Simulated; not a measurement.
# Molecular dynamics of GaNH2Cl2 (part 1 of 2)

- system: GaNH2Cl2
- method: RKS PBE-D4/def2-SVP

One setting was made poor on purpose. It belongs to a series of runs on one base structure; here: dynamics from the start.

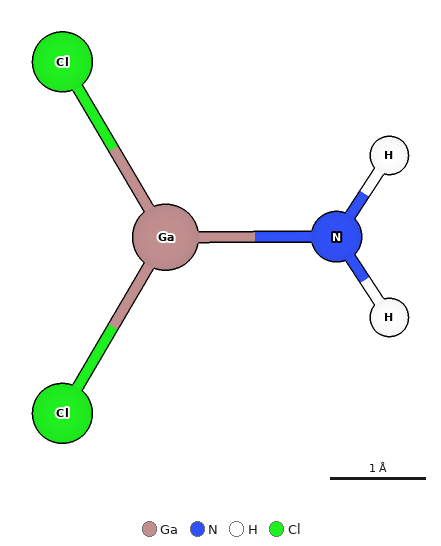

*The structure as given in the input (ball-and-stick view, seen on its broad side). Sticks mark near contacts.*

Input
```yaml
crystal:
  periodic: [false, false, false]
  atoms:
    - { symbol: Ga, position_ang: [0.0, 0.0, 0.044072] }
    - { symbol: "N", position_ang: [0.0, 0.0, 1.846141] }
    - { symbol: H, position_ang: [-0.85335, -0.046577, 2.402909] }
    - { symbol: H, position_ang: [0.85335, 0.046577, 2.402909] }
    - { symbol: Cl, position_ang: [1.851741, 0.100967, -1.043015] }
    - { symbol: Cl, position_ang: [-1.851741, -0.100967, -1.043015] }
basis:
  gaussian: { orbitals: def2-SVP }
hamiltonian:
  xc: pbe
  dispersion: d4
md:
  timestep: 0.25
  n_steps: 150
  ensemble: nvt_nose_hoover
  temperature: 500.0
  initial_velocities: maxwell_boltzmann
  seed: 489234
  nose_hoover: { tau: 3.0, chain_length: 1 }
```

Run on 1 thread of Arm Neoverse V2, 24 GiB of memory available, shared host.

Launch command:
```bash
dft run input.yaml --threads 1 --pin off --max-ram 2048MiB --backend cpu --events-out ev --progress --plain --runs-dir out
```

Output
```
Engine: dft, aarch64-unknown-linux-gnu
Functional definition: PBE
  parameter kappa = 0.804
  parameter beta = 0.06672455060314922
  exchange = pbe_x(kappa = kappa, mu = beta*pi^2/3)
  correlation = pbe_c(beta = beta)
1033 factors; their error is unknown
mean field evaluation 1: about -78904.2301 eV, gradient 7.1e1 eV
mean field evaluation 2: about -78845.8304 eV, gradient 1.4e2 eV
mean field evaluation 4: about -78913.3463 eV, gradient 1.6e1 eV
mean field evaluation 8: about -78913.8497 eV, gradient 6.8e-2 eV
mean field evaluation 16: about -78913.7970 eV, gradient 1.1e-5 eV
mean field -78913.79704056 eV, -2900.0285515478 hartree, gradient 7.6e-6 eV, S^2 0.000000; 0 other end points of the search recorded, 0 dependent functions left out
the calculation of the forces begins
reference -78913.79707627 eV, -2900.0285528601 hartree; 37, 37 occupied and 55, 55 virtual orbitals, 1033 factors
md step     0: t =     0.00 fs  T =   500.0 K  F+E_penalty+E_count = -78913.95438938 eV  E_kin = 0.258520 eV  conserved = -78913.69586938 eV  (29 SCF iters)
these checks for a lower state are left out or cut short: starts, cluster_reference, orbital_swaps, neighbouring_geometries, increment
1033 factors; their error is unknown
mean field -78913.79572174 eV, -2900.0285030822 hartree, gradient 1.4e-5 eV, S^2 0.000000; 0 other end points of the search recorded, 0 dependent functions left out
the calculation of the forces begins
reference -78913.79575747 eV, -2900.0285043951 hartree; 37, 37 occupied and 55, 55 virtual orbitals, 1033 factors
md step     1: t =     0.25 fs  T =   497.4 K  F+E_penalty+E_count = -78913.95304787 eV  E_kin = 0.257187 eV  conserved = -78913.69586315 eV  (30 SCF iters)
[... from here on the SCF iterations and repeated set-up lines of each step are left out, up to the last step ...]
md step     2: t =     0.50 fs  T =   489.9 K  F+E_penalty+E_count = -78913.94912727 eV  E_kin = 0.253311 eV  conserved = -78913.69584384 eV  (30 SCF iters)
md step     3: t =     0.75 fs  T =   478.2 K  F+E_penalty+E_count = -78913.94293659 eV  E_kin = 0.247247 eV  conserved = -78913.69581423 eV  (30 SCF iters)
md step     4: t =     1.00 fs  T =   463.3 K  F+E_penalty+E_count = -78913.93494784 eV  E_kin = 0.239540 eV  conserved = -78913.69577775 eV  (30 SCF iters)
md step     5: t =     1.25 fs  T =   446.5 K  F+E_penalty+E_count = -78913.92574046 eV  E_kin = 0.230850 eV  conserved = -78913.69573804 eV  (30 SCF iters)
md step     6: t =     1.50 fs  T =   429.1 K  F+E_penalty+E_count = -78913.91594278 eV  E_kin = 0.221888 eV  conserved = -78913.69569857 eV  (30 SCF iters)
md step     7: t =     1.75 fs  T =   412.6 K  F+E_penalty+E_count = -78913.90617654 eV  E_kin = 0.213350 eV  conserved = -78913.69566245 eV  (30 SCF iters)
md step     8: t =     2.00 fs  T =   398.2 K  F+E_penalty+E_count = -78913.89700836 eV  E_kin = 0.205867 eV  conserved = -78913.69563224 eV  (29 SCF iters)
md step     9: t =     2.25 fs  T =   386.8 K  F+E_penalty+E_count = -78913.88891048 eV  E_kin = 0.199966 eV  conserved = -78913.69560989 eV  (30 SCF iters)
md step    10: t =     2.50 fs  T =   379.2 K  F+E_penalty+E_count = -78913.88223102 eV  E_kin = 0.196043 eV  conserved = -78913.69559675 eV  (30 SCF iters)
md step    11: t =     2.75 fs  T =   375.9 K  F+E_penalty+E_count = -78913.87717360 eV  E_kin = 0.194345 eV  conserved = -78913.69559354 eV  (30 SCF iters)
md step    12: t =     3.00 fs  T =   377.1 K  F+E_penalty+E_count = -78913.87378568 eV  E_kin = 0.194967 eV  conserved = -78913.69560037 eV  (30 SCF iters)
md step    13: t =     3.25 fs  T =   382.6 K  F+E_penalty+E_count = -78913.87195512 eV  E_kin = 0.197841 eV  conserved = -78913.69561669 eV  (30 SCF iters)
md step    14: t =     3.50 fs  T =   392.1 K  F+E_penalty+E_count = -78913.87141520 eV  E_kin = 0.202742 eV  conserved = -78913.69564130 eV  (30 SCF iters)
md step    15: t =     3.75 fs  T =   404.8 K  F+E_penalty+E_count = -78913.87175872 eV  E_kin = 0.209291 eV  conserved = -78913.69567231 eV  (30 SCF iters)
md step    16: t =     4.00 fs  T =   419.6 K  F+E_penalty+E_count = -78913.87246236 eV  E_kin = 0.216975 eV  conserved = -78913.69570713 eV  (30 SCF iters)
md step    17: t =     4.25 fs  T =   435.5 K  F+E_penalty+E_count = -78913.87292258 eV  E_kin = 0.225169 eV  conserved = -78913.69574247 eV  (30 SCF iters)
md step    18: t =     4.50 fs  T =   451.0 K  F+E_penalty+E_count = -78913.87250392 eV  E_kin = 0.233183 eV  conserved = -78913.69577457 eV  (29 SCF iters)
md step    19: t =     4.75 fs  T =   464.8 K  F+E_penalty+E_count = -78913.87059843 eV  E_kin = 0.240322 eV  conserved = -78913.69579904 eV  (28 SCF iters)
md step    20: t =     5.00 fs  T =   475.7 K  F+E_penalty+E_count = -78913.86669466 eV  E_kin = 0.245959 eV  conserved = -78913.69581176 eV  (30 SCF iters)
md step    21: t =     5.25 fs  T =   482.8 K  F+E_penalty+E_count = -78913.86044874 eV  E_kin = 0.249624 eV  conserved = -78913.69580904 eV  (30 SCF iters)
md step    22: t =     5.50 fs  T =   485.6 K  F+E_penalty+E_count = -78913.85174998 eV  E_kin = 0.251079 eV  conserved = -78913.69578841 eV  (30 SCF iters)
md step    23: t =     5.75 fs  T =   484.3 K  F+E_penalty+E_count = -78913.84076904 eV  E_kin = 0.250391 eV  conserved = -78913.69574927 eV  (29 SCF iters)
md step    24: t =     6.00 fs  T =   479.6 K  F+E_penalty+E_count = -78913.82797695 eV  E_kin = 0.247956 eV  conserved = -78913.69569353 eV  (29 SCF iters)
md step    25: t =     6.25 fs  T =   472.9 K  F+E_penalty+E_count = -78913.81412476 eV  E_kin = 0.244491 eV  conserved = -78913.69562586 eV  (30 SCF iters)
md step    26: t =     6.50 fs  T =   466.1 K  F+E_penalty+E_count = -78913.80017893 eV  E_kin = 0.240974 eV  conserved = -78913.69555357 eV  (30 SCF iters)
md step    27: t =     6.75 fs  T =   461.3 K  F+E_penalty+E_count = -78913.78721434 eV  E_kin = 0.238531 eV  conserved = -78913.69548562 eV  (30 SCF iters)
md step    28: t =     7.00 fs  T =   460.9 K  F+E_penalty+E_count = -78913.77627693 eV  E_kin = 0.238294 eV  conserved = -78913.69543158 eV  (29 SCF iters)
md step    29: t =     7.25 fs  T =   466.6 K  F+E_penalty+E_count = -78913.76823410 eV  E_kin = 0.241245 eV  conserved = -78913.69539974 eV  (29 SCF iters)
md step    30: t =     7.50 fs  T =   479.8 K  F+E_penalty+E_count = -78913.76363790 eV  E_kin = 0.248059 eV  conserved = -78913.69539555 eV  (29 SCF iters)
md step    31: t =     7.75 fs  T =   500.9 K  F+E_penalty+E_count = -78913.76262535 eV  E_kin = 0.258976 eV  conserved = -78913.69542024 eV  (30 SCF iters)
md step    32: t =     8.00 fs  T =   529.4 K  F+E_penalty+E_count = -78913.76487674 eV  E_kin = 0.273722 eV  conserved = -78913.69547053 eV  (30 SCF iters)
md step    33: t =     8.25 fs  T =   563.8 K  F+E_penalty+E_count = -78913.76964225 eV  E_kin = 0.291493 eV  conserved = -78913.69553916 eV  (29 SCF iters)
md step    34: t =     8.50 fs  T =   601.5 K  F+E_penalty+E_count = -78913.77583587 eV  E_kin = 0.311008 eV  conserved = -78913.69561608 eV  (29 SCF iters)
md step    35: t =     8.75 fs  T =   639.5 K  F+E_penalty+E_count = -78913.78218200 eV  E_kin = 0.330645 eV  conserved = -78913.69568977 eV  (30 SCF iters)
md step    36: t =     9.00 fs  T =   674.3 K  F+E_penalty+E_count = -78913.78739272 eV  E_kin = 0.348632 eV  conserved = -78913.69575039 eV  (29 SCF iters)
md step    37: t =     9.25 fs  T =   702.6 K  F+E_penalty+E_count = -78913.79034180 eV  E_kin = 0.363280 eV  conserved = -78913.69579055 eV  (29 SCF iters)
md step    38: t =     9.50 fs  T =   721.8 K  F+E_penalty+E_count = -78913.79020930 eV  E_kin = 0.373217 eV  conserved = -78913.69580633 eV  (27 SCF iters)
md step    39: t =     9.75 fs  T =   730.3 K  F+E_penalty+E_count = -78913.78657383 eV  E_kin = 0.377574 eV  conserved = -78913.69579754 eV  (30 SCF iters)
md step    40: t =    10.00 fs  T =   727.4 K  F+E_penalty+E_count = -78913.77944163 eV  E_kin = 0.376092 eV  conserved = -78913.69576703 eV  (29 SCF iters)
md step    41: t =    10.25 fs  T =   713.9 K  F+E_penalty+E_count = -78913.76921526 eV  E_kin = 0.369130 eV  conserved = -78913.69571986 eV  (30 SCF iters)
md step    42: t =    10.50 fs  T =   691.6 K  F+E_penalty+E_count = -78913.75661445 eV  E_kin = 0.357575 eV  conserved = -78913.69566217 eV  (30 SCF iters)
md step    43: t =    10.75 fs  T =   662.8 K  F+E_penalty+E_count = -78913.74256830 eV  E_kin = 0.342686 eV  conserved = -78913.69560028 eV  (30 SCF iters)
md step    44: t =    11.00 fs  T =   630.3 K  F+E_penalty+E_count = -78913.72809860 eV  E_kin = 0.325904 eV  conserved = -78913.69553997 eV  (30 SCF iters)
md step    45: t =    11.25 fs  T =   597.0 K  F+E_penalty+E_count = -78913.71421052 eV  E_kin = 0.308668 eV  conserved = -78913.69548612 eV  (29 SCF iters)
md step    46: t =    11.50 fs  T =   565.3 K  F+E_penalty+E_count = -78913.70180141 eV  E_kin = 0.292268 eV  conserved = -78913.69544256 eV  (30 SCF iters)
md step    47: t =    11.75 fs  T =   537.2 K  F+E_penalty+E_count = -78913.69159243 eV  E_kin = 0.277740 eV  conserved = -78913.69541194 eV  (30 SCF iters)
md step    48: t =    12.00 fs  T =   514.1 K  F+E_penalty+E_count = -78913.68408334 eV  E_kin = 0.265814 eV  conserved = -78913.69539598 eV  (30 SCF iters)
md step    49: t =    12.25 fs  T =   496.8 K  F+E_penalty+E_count = -78913.67952798 eV  E_kin = 0.256887 eV  conserved = -78913.69539554 eV  (30 SCF iters)
md step    50: t =    12.50 fs  T =   485.5 K  F+E_penalty+E_count = -78913.67792685 eV  E_kin = 0.251040 eV  conserved = -78913.69541052 eV  (30 SCF iters)
md step    51: t =    12.75 fs  T =   479.8 K  F+E_penalty+E_count = -78913.67903461 eV  E_kin = 0.248057 eV  conserved = -78913.69544000 eV  (29 SCF iters)
md step    52: t =    13.00 fs  T =   478.6 K  F+E_penalty+E_count = -78913.68238048 eV  E_kin = 0.247463 eV  conserved = -78913.69548223 eV  (30 SCF iters)
md step    53: t =    13.25 fs  T =   480.8 K  F+E_penalty+E_count = -78913.68730155 eV  E_kin = 0.248575 eV  conserved = -78913.69553449 eV  (29 SCF iters)
md step    54: t =    13.50 fs  T =   484.6 K  F+E_penalty+E_count = -78913.69298952 eV  E_kin = 0.250556 eV  conserved = -78913.69559314 eV  (30 SCF iters)
md step    55: t =    13.75 fs  T =   488.3 K  F+E_penalty+E_count = -78913.69855174 eV  E_kin = 0.252488 eV  conserved = -78913.69565356 eV  (30 SCF iters)
md step    56: t =    14.00 fs  T =   490.2 K  F+E_penalty+E_count = -78913.70308602 eV  E_kin = 0.253459 eV  conserved = -78913.69571033 eV  (29 SCF iters)
md step    57: t =    14.25 fs  T =   488.7 K  F+E_penalty+E_count = -78913.70576671 eV  E_kin = 0.252657 eV  conserved = -78913.69575757 eV  (28 SCF iters)
md step    58: t =    14.50 fs  T =   482.5 K  F+E_penalty+E_count = -78913.70593619 eV  E_kin = 0.249469 eV  conserved = -78913.69578943 eV  (29 SCF iters)
md step    59: t =    14.75 fs  T =   471.1 K  F+E_penalty+E_count = -78913.70319226 eV  E_kin = 0.243573 eV  conserved = -78913.69580088 eV  (29 SCF iters)
md step    60: t =    15.00 fs  T =   454.5 K  F+E_penalty+E_count = -78913.69745931 eV  E_kin = 0.234999 eV  conserved = -78913.69578863 eV  (30 SCF iters)
md step    61: t =    15.25 fs  T =   433.5 K  F+E_penalty+E_count = -78913.68902975 eV  E_kin = 0.224162 eV  conserved = -78913.69575197 eV  (30 SCF iters)
md step    62: t =    15.50 fs  T =   409.7 K  F+E_penalty+E_count = -78913.67856370 eV  E_kin = 0.211837 eV  conserved = -78913.69569335 eV  (30 SCF iters)
md step    63: t =    15.75 fs  T =   385.1 K  F+E_penalty+E_count = -78913.66704070 eV  E_kin = 0.199097 eV  conserved = -78913.69561872 eV  (30 SCF iters)
md step    64: t =    16.00 fs  T =   362.1 K  F+E_penalty+E_count = -78913.65566312 eV  E_kin = 0.187201 eV  conserved = -78913.69553701 eV  (30 SCF iters)
md step    65: t =    16.25 fs  T =   343.2 K  F+E_penalty+E_count = -78913.64572084 eV  E_kin = 0.177466 eV  conserved = -78913.69545884 eV  (30 SCF iters)
md step    66: t =    16.50 fs  T =   331.0 K  F+E_penalty+E_count = -78913.63843449 eV  E_kin = 0.171123 eV  conserved = -78913.69539516 eV  (29 SCF iters)
md step    67: t =    16.75 fs  T =   327.2 K  F+E_penalty+E_count = -78913.63479900 eV  E_kin = 0.169182 eV  conserved = -78913.69535526 eV  (30 SCF iters)
md step    68: t =    17.00 fs  T =   333.3 K  F+E_penalty+E_count = -78913.63545096 eV  E_kin = 0.172322 eV  conserved = -78913.69534514 eV  (30 SCF iters)
md step    69: t =    17.25 fs  T =   349.7 K  F+E_penalty+E_count = -78913.64058000 eV  E_kin = 0.180805 eV  conserved = -78913.69536646 eV  (29 SCF iters)
md step    70: t =    17.50 fs  T =   376.1 K  F+E_penalty+E_count = -78913.64989789 eV  E_kin = 0.194438 eV  conserved = -78913.69541618 eV  (30 SCF iters)
md step    71: t =    17.75 fs  T =   411.1 K  F+E_penalty+E_count = -78913.66267011 eV  E_kin = 0.212568 eV  conserved = -78913.69548717 eV  (30 SCF iters)
md step    72: t =    18.00 fs  T =   452.8 K  F+E_penalty+E_count = -78913.67780587 eV  E_kin = 0.234125 eV  conserved = -78913.69556946 eV  (30 SCF iters)
md step    73: t =    18.25 fs  T =   498.4 K  F+E_penalty+E_count = -78913.69399345 eV  E_kin = 0.257707 eV  conserved = -78913.69565185 eV  (29 SCF iters)
md step    74: t =    18.50 fs  T =   544.9 K  F+E_penalty+E_count = -78913.70986224 eV  E_kin = 0.281714 eV  conserved = -78913.69572404 eV  (30 SCF iters)
md step    75: t =    18.75 fs  T =   588.9 K  F+E_penalty+E_count = -78913.72414710 eV  E_kin = 0.304504 eV  conserved = -78913.69577760 eV  (30 SCF iters)
md step    76: t =    19.00 fs  T =   627.8 K  F+E_penalty+E_count = -78913.73583390 eV  E_kin = 0.324574 eV  conserved = -78913.69580745 eV  (27 SCF iters)
md step    77: t =    19.25 fs  T =   659.0 K  F+E_penalty+E_count = -78913.74426498 eV  E_kin = 0.340727 eV  conserved = -78913.69581199 eV  (30 SCF iters)
md step    78: t =    19.50 fs  T =   681.2 K  F+E_penalty+E_count = -78913.74919326 eV  E_kin = 0.352204 eV  conserved = -78913.69579276 eV  (30 SCF iters)
md step    79: t =    19.75 fs  T =   693.9 K  F+E_penalty+E_count = -78913.75078155 eV  E_kin = 0.358754 eV  conserved = -78913.69575383 eV  (30 SCF iters)
md step    80: t =    20.00 fs  T =   697.5 K  F+E_penalty+E_count = -78913.74955269 eV  E_kin = 0.360635 eV  conserved = -78913.69570087 eV  (30 SCF iters)
md step    81: t =    20.25 fs  T =   693.4 K  F+E_penalty+E_count = -78913.74630294 eV  E_kin = 0.358537 eV  conserved = -78913.69564017 eV  (30 SCF iters)
md step    82: t =    20.50 fs  T =   683.6 K  F+E_penalty+E_count = -78913.74199514 eV  E_kin = 0.353466 eV  conserved = -78913.69557787 eV  (30 SCF iters)
md step    83: t =    20.75 fs  T =   670.3 K  F+E_penalty+E_count = -78913.73764757 eV  E_kin = 0.346583 eV  conserved = -78913.69551942 eV  (29 SCF iters)
md step    84: t =    21.00 fs  T =   655.8 K  F+E_penalty+E_count = -78913.73423138 eV  E_kin = 0.339053 eV  conserved = -78913.69546926 eV  (30 SCF iters)
md step    85: t =    21.25 fs  T =   642.0 K  F+E_penalty+E_count = -78913.73258532 eV  E_kin = 0.331917 eV  conserved = -78913.69543079 eV  (30 SCF iters)
md step    86: t =    21.50 fs  T =   630.5 K  F+E_penalty+E_count = -78913.73335160 eV  E_kin = 0.325985 eV  conserved = -78913.69540633 eV  (28 SCF iters)
md step    87: t =    21.75 fs  T =   622.3 K  F+E_penalty+E_count = -78913.73693341 eV  E_kin = 0.321777 eV  conserved = -78913.69539728 eV  (30 SCF iters)
md step    88: t =    22.00 fs  T =   617.9 K  F+E_penalty+E_count = -78913.74347242 eV  E_kin = 0.319493 eV  conserved = -78913.69540396 eV  (30 SCF iters)
md step    89: t =    22.25 fs  T =   617.0 K  F+E_penalty+E_count = -78913.75284532 eV  E_kin = 0.319012 eV  conserved = -78913.69542647 eV  (29 SCF iters)
md step    90: t =    22.50 fs  T =   618.8 K  F+E_penalty+E_count = -78913.76467467 eV  E_kin = 0.319924 eV  conserved = -78913.69546356 eV  (29 SCF iters)
md step    91: t =    22.75 fs  T =   621.9 K  F+E_penalty+E_count = -78913.77835693 eV  E_kin = 0.321570 eV  conserved = -78913.69551333 eV  (30 SCF iters)
md step    92: t =    23.00 fs  T =   624.9 K  F+E_penalty+E_count = -78913.79310444 eV  E_kin = 0.323118 eV  conserved = -78913.69557316 eV  (30 SCF iters)
md step    93: t =    23.25 fs  T =   626.0 K  F+E_penalty+E_count = -78913.80800164 eV  E_kin = 0.323645 eV  conserved = -78913.69563939 eV  (30 SCF iters)
md step    94: t =    23.50 fs  T =   623.2 K  F+E_penalty+E_count = -78913.82207511 eV  E_kin = 0.322239 eV  conserved = -78913.69570773 eV  (29 SCF iters)
md step    95: t =    23.75 fs  T =   615.2 K  F+E_penalty+E_count = -78913.83437324 eV  E_kin = 0.318104 eV  conserved = -78913.69577322 eV  (28 SCF iters)
md step    96: t =    24.00 fs  T =   600.8 K  F+E_penalty+E_count = -78913.84405113 eV  E_kin = 0.310655 eV  conserved = -78913.69583062 eV  (30 SCF iters)
md step    97: t =    24.25 fs  T =   579.5 K  F+E_penalty+E_count = -78913.85045277 eV  E_kin = 0.299600 eV  conserved = -78913.69587486 eV  (30 SCF iters)
md step    98: t =    24.50 fs  T =   551.2 K  F+E_penalty+E_count = -78913.85318111 eV  E_kin = 0.284986 eV  conserved = -78913.69590164 eV  (30 SCF iters)
md step    99: t =    24.75 fs  T =   516.8 K  F+E_penalty+E_count = -78913.85214619 eV  E_kin = 0.267206 eV  conserved = -78913.69590815 eV  (29 SCF iters)
md step   100: t =    25.00 fs  T =   477.6 K  F+E_penalty+E_count = -78913.84758294 eV  E_kin = 0.246957 eV  conserved = -78913.69589359 eV  (30 SCF iters)
md step   101: t =    25.25 fs  T =   435.5 K  F+E_penalty+E_count = -78913.84003338 eV  E_kin = 0.225175 eV  conserved = -78913.69585962 eV  (30 SCF iters)
md step   102: t =    25.50 fs  T =   392.5 K  F+E_penalty+E_count = -78913.83029307 eV  E_kin = 0.202933 eV  conserved = -78913.69581039 eV  (29 SCF iters)
md step   103: t =    25.75 fs  T =   350.7 K  F+E_penalty+E_count = -78913.81932664 eV  E_kin = 0.181330 eV  conserved = -78913.69575214 eV  (30 SCF iters)
md step   104: t =    26.00 fs  T =   312.1 K  F+E_penalty+E_count = -78913.80816263 eV  E_kin = 0.161394 eV  conserved = -78913.69569250 eV  (30 SCF iters)
md step   105: t =    26.25 fs  T =   278.5 K  F+E_penalty+E_count = -78913.79778028 eV  E_kin = 0.143988 eV  conserved = -78913.69563918 eV  (30 SCF iters)
md step   106: t =    26.50 fs  T =   250.9 K  F+E_penalty+E_count = -78913.78900431 eV  E_kin = 0.129747 eV  conserved = -78913.69559916 eV  (30 SCF iters)
md step   107: t =    26.75 fs  T =   230.2 K  F+E_penalty+E_count = -78913.78241964 eV  E_kin = 0.119038 eV  conserved = -78913.69557740 eV  (30 SCF iters)
md step   108: t =    27.00 fs  T =   216.5 K  F+E_penalty+E_count = -78913.77831760 eV  E_kin = 0.111952 eV  conserved = -78913.69557610 eV  (30 SCF iters)
md step   109: t =    27.25 fs  T =   209.5 K  F+E_penalty+E_count = -78913.77667929 eV  E_kin = 0.108315 eV  conserved = -78913.69559453 eV  (30 SCF iters)
md step   110: t =    27.50 fs  T =   208.4 K  F+E_penalty+E_count = -78913.77719614 eV  E_kin = 0.107727 eV  conserved = -78913.69562922 eV  (29 SCF iters)
md step   111: t =    27.75 fs  T =   212.0 K  F+E_penalty+E_count = -78913.77932329 eV  E_kin = 0.109612 eV  conserved = -78913.69567462 eV  (29 SCF iters)
md step   112: t =    28.00 fs  T =   219.1 K  F+E_penalty+E_count = -78913.78235668 eV  E_kin = 0.113285 eV  conserved = -78913.69572405 eV  (29 SCF iters)
md step   113: t =    28.25 fs  T =   228.3 K  F+E_penalty+E_count = -78913.78552274 eV  E_kin = 0.118022 eV  conserved = -78913.69577079 eV  (29 SCF iters)
md step   114: t =    28.50 fs  T =   238.1 K  F+E_penalty+E_count = -78913.78806860 eV  E_kin = 0.123125 eV  conserved = -78913.69580891 eV  (28 SCF iters)
md step   115: t =    28.75 fs  T =   247.5 K  F+E_penalty+E_count = -78913.78934234 eV  E_kin = 0.127989 eV  conserved = -78913.69583398 eV  (29 SCF iters)
```

Timing: the PBE-D4/def2-SVP dynamics run behind this (6 atoms in its input) took 6 min (wall time) on one thread of Arm Neoverse V2. The machine was shared with other jobs. The program was a development build.
